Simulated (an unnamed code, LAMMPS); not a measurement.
# Hybrid functionals on glassy CaAl2Si2O8 (130 atoms), part 4 of 4

Aim: see how levels and forces of glassy CaAl2Si2O8 (130 atoms) change from semilocal to hybrid functionals, and at what cost.

unnamed code; Kohn-Sham DFT, PBE, PAW (set soft_2), plane waves.

The cell: 20 Al, 10 Ca, 80 O and 20 Si. The quench rate of 10 K/ps far exceeds what a furnace or splat quench reaches. The starting topology of bonds comes from the classical model. The Brillouin zone is sampled at Γ only, in a cell whose shortest periodic width is 12 Å.

So far. Step 8 (Functional PBEsol): Forces differ from the reference by 45 meV/Å r.m.s., 3.8 % of their size; the pressure by -3.0 GPa and the gap by -0.082 eV. Step 9 (Functional B3LYP): Forces differ from the reference by 153 meV/Å r.m.s., 13 % of their size; the pressure by -2.8 GPa and the gap by +1.9 eV.

## 12. Local order (continued)

How many atoms have how many bonded neighbours:

| element | mean | 2 | 3 | 4 | 5 |
| --- | --- | --- | --- | --- | --- |
| Al | 4.15 | 0 | 0 | 17 | 3 |
| Ca | 4.7 | 0 | 0 | 3 | 7 |
| O | 2.62 | 34 | 42 | 4 | 0 |
| Si | 4 | 0 | 0 | 20 | 0 |

Oxygen atoms by the number of network formers (Si, P, Ge, B, Al, As, Ga) bound to them:

| network formers bound to O | O atoms | per cent |
| --- | --- | --- |
| 0 | 0 | 0 |
| 1 | 8 | 10 |
| 2 | 62 | 77.5 |
| 3 | 9 | 11.2 |
| 4 | 1 | 1.2 |

Network units: each former by its oxygen neighbours and how many of them bridge to another former:

| former | O neighbours | bridging O | atoms |
| --- | --- | --- | --- |
| Si | 4 | 2 | 1 |
| Si | 4 | 3 | 5 |
| Si | 4 | 4 | 14 |
| Al | 4 | 3 | 1 |
| Al | 4 | 4 | 16 |
| Al | 5 | 5 | 3 |

Rings of the network by King's shortest-path rule, up to 12 atoms, one path for each pair of neighbours; H, halogens, alkali and alkaline-earth atoms are left out, and the last column divides by all other atoms, bonded or not:

| ring size (atoms) | rings | per network atom |
| --- | --- | --- |
| 4 | 3 | 0.025 |
| 6 | 5 | 0.042 |
| 8 | 22 | 0.183 |
| 10 | 23 | 0.192 |
| 12 | 22 | 0.183 |

For some of the pairs, g(r) has its first main peak near 2.7 Å (O-O), 1.8 Å (O-Al), 1.6 Å (O-Si), 2.4 Å (O-Ca), 3.3 Å (Al-Al) and 3.2 Å (Al-Si). Counting bonds as in the table, 85 % of Al atoms have 4, 70 % of Ca atoms have 5, 52 % of O atoms have 3 and all Si atoms have 4 bonded neighbours. 78 % of the oxygens bridge two formers (Si and Al) and 10 % are non-bridging; 11 % join three; 1 % join four. The commonest Si unit has 4 oxygens, 4 of them shared with other formers (14 of 20 atoms). Rings of 10 atoms are the most common (31 % of those counted); sizes run from 4 to 12, where the search stops.

Local excerpt of 15 atoms (numbers count through the whole input) about Ca25, one of the 10 Ca atoms; x, y, z are measured from there.

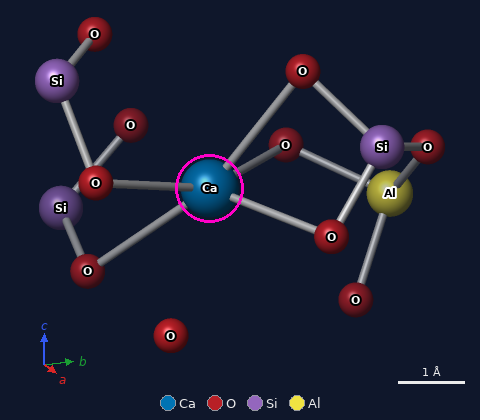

The atoms of the table, within 3.4 Å (arrows a, b, c point along x, y, z); some may hide others; the central atom is ringed.

| atom | x | y | z | distance (Å) | bonds | Löwdin charge (e) | Fx | Fy | Fz (eV/Å) |
| --- | --- | --- | --- | --- | --- | --- | --- | --- | --- |
| Ca25 | 0.00 | 0.00 | 0.00 | 0.00 | 5 | 1.80 | 0.10 | 0.22 | 0.56 |
| O75 | 1.93 | 1.31 | -0.37 | 2.36 | 3 | -1.03 | -0.37 | -1.24 | -2.40 |
| O42 | 0.89 | 1.20 | 1.97 | 2.47 | 4 | -1.07 | -0.88 | -0.42 | 1.23 |
| O92 | -1.34 | -1.51 | -1.53 | 2.53 | 3 | -0.82 | 0.68 | 1.10 | 1.55 |
| O41 | 1.20 | -2.22 | 0.59 | 2.59 | 3 | -0.84 | -2.00 | 2.02 | 0.16 |
| O78 | -1.88 | 1.84 | 0.03 | 2.63 | 3 | -0.89 | 1.43 | 0.46 | 0.34 |
| Si114 | 1.63 | 2.22 | 0.89 | 2.89 | 4 | 1.60 | 0.53 | -1.24 | 1.04 |
| O69 | -0.66 | -1.62 | 2.39 | 2.97 | 2 | -0.86 | -0.45 | 1.45 | 0.58 |
| O71 | -3.00 | -0.27 | 0.23 | 3.02 | 2 | -0.81 | 0.86 | -3.29 | -0.37 |
| O101 | -0.21 | 2.40 | -2.02 | 3.15 | 3 | -0.89 | 1.37 | 0.31 | 0.20 |
| Al15 | -0.86 | 3.16 | -0.58 | 3.33 | 4 | 1.30 | -0.28 | -0.40 | 0.76 |
| Si129 | -2.87 | -1.43 | -0.94 | 3.34 | 4 | 1.77 | -1.05 | 1.44 | 1.06 |
| O86 | 2.62 | -1.48 | -1.50 | 3.36 | 2 | -0.81 | -0.32 | 1.36 | 2.99 |
| O91 | 0.53 | 3.31 | 0.50 | 3.39 | 3 | -0.89 | -1.03 | 1.99 | 0.20 |
| Si113 | 0.56 | -2.63 | 2.07 | 3.39 | 4 | 1.68 | 0.41 | 2.09 | -0.63 |

The column of bonds counts only the pairs O-Al within 2.33 Å, O-Si within 2.12 Å, O-Ca within 2.88 Å; other neighbours, such as metal atoms beside each other in a compound, aren't counted, and periodic images can show an atom twice.

## 13. Summary of results

```
free energy per atom                             : -670.7162 eV/atom
pressure                                         : 4.016 GPa
r.m.s. force component                           : 1.201 eV/Å
gap (highest filled to lowest empty level) : 3.312 eV
wall time of the 7 DFT runs                      : 2.9 min
```

**Reading.** In order of size, the gap is 3.13 eV (LDA), 3.23 eV (PBEsol), 3.31 eV (PBE), 3.85 eV (r2SCAN), 4.92 eV (HSE06), 5.25 eV (B3LYP) and 5.68 eV (PBE0). Among the changes of functional, dispersion, potentials or spin set against this reference, functional PBE0 moves the forces most, by 160 meV/Å r.m.s. (13 %). The gap changes by +1.61 eV with HSE06.

The highest filled and lowest empty levels differ by 3.31 eV (at Γ alone); a semilocal functional tends to put such gaps too low. In a disordered cell it changes from sample to sample, and tail or defect levels can set it. Counting bonds as in the table, 85 % of Al atoms have 4, 70 % of Ca atoms have 5, 52 % of O atoms have 3 and all Si atoms have 4 bonded neighbours. 78 % of the oxygens bridge two formers (Si and Al) and 10 % are non-bridging; 11 % join three; 1 % join four.

Caveats: The force components of 1.2 eV/Å r.m.s. hold both thermal displacement and the mismatch between the potential that made the cell and DFT. The pressure of 4.0 GPa is that of one thermal frame, in which the classical model's bond lengths enter as well as the volume, without the kinetic term.

Against the measurements quoted at the start:

| quantity | measured | this cell | difference | method of the measurement |
| --- | --- | --- | --- | --- |
| nearest Si–O distance | 1.6 Å | 1.62 Å | +1.1 % | high-energy XRD, PDF Gaussian fit |
| number of O about Si | 3.85 | 4 | +3.9 % | high-energy XRD, PDF Gaussian fit |
| nearest Al–O distance | 1.75 Å | 1.76 Å | +0.6 % | high-energy XRD, PDF Gaussian fit |
| number of O about Al | 4 | 4.15 | +3.8 % | high-energy XRD, PDF Gaussian fit |
| nearest Ca–O distance | 2.36 Å | 2.43 Å | +3.0 % | high-energy XRD, Gaussian fit to PDF |
| number of O about Ca | 5.2 | 4.7 | -9.6 % | high-energy XRD, Gaussian fit to PDF |

The cell differs from the measured distances by up to 3.0 % and neighbour counts by up to 9.6 %. Distances of this cell are positions of the first main peak of g(r), or bond means where the peak is narrow; means over all bonds within a cutoff lie farther out for broad shells. The network comes from the model that made the cell; DFT did not move the atoms, so distances and counts test that model. Our coordination numbers hang on a cutoff, and experiments count neighbours in their own ways.

Wall times in the study that this comes from, which may hold more runs than are used here (CaAl2Si2O8, 130 atoms), on shared hosts:

| program | run | level | k-mesh | cutoff | hardware | wall time |
| --- | --- | --- | --- | --- | --- | --- |
| unnamed code | SCF and DOS | PBE | 1×1×1 | 420 eV | 1 × NVIDIA H100 80GB HBM3 with 5 threads of AMD EPYC 7R13 (Zen 3) | 4 s |
| unnamed code | SCF and DOS | HSE06 | 1×1×1 | 420 eV | 1 × NVIDIA H100 80GB HBM3 with 5 threads of AMD EPYC 7R13 (Zen 3) | 53 s |
| unnamed code | SCF and DOS | r2SCAN | 1×1×1 | 500 eV | 1 × NVIDIA H100 80GB HBM3 with 5 threads of AMD EPYC 7R13 (Zen 3) | 3.6 s |
| unnamed code | SCF and DOS | LDA | 1×1×1 | 420 eV | 1 × NVIDIA H100 80GB HBM3 with 5 threads of AMD EPYC 7R13 (Zen 3) | 2.2 s |
| unnamed code | SCF and DOS | PBE0 | 1×1×1 | 420 eV | 1 × NVIDIA H100 80GB HBM3 with 5 threads of AMD EPYC 7R13 (Zen 3) | 53 s |
| unnamed code | SCF and DOS | PBEsol | 1×1×1 | 420 eV | 1 × NVIDIA H100 80GB HBM3 with 5 threads of AMD EPYC 7R13 (Zen 3) | 3.8 s |
| unnamed code | SCF and DOS | B3LYP | 1×1×1 | 420 eV | 1 × NVIDIA H100 80GB HBM3 with 5 threads of AMD EPYC 7R13 (Zen 3) | 54 s |

[Logs are printed without paths, hosts, clocks, repeated set-up lines and the standing remarks that a program may print on its own settings, such as how far it seeks lower states.]

[Hosts, paths, dates, database ids (printed as entryN), source tags and the programs' standing remarks are cut or masked in the printed files.]
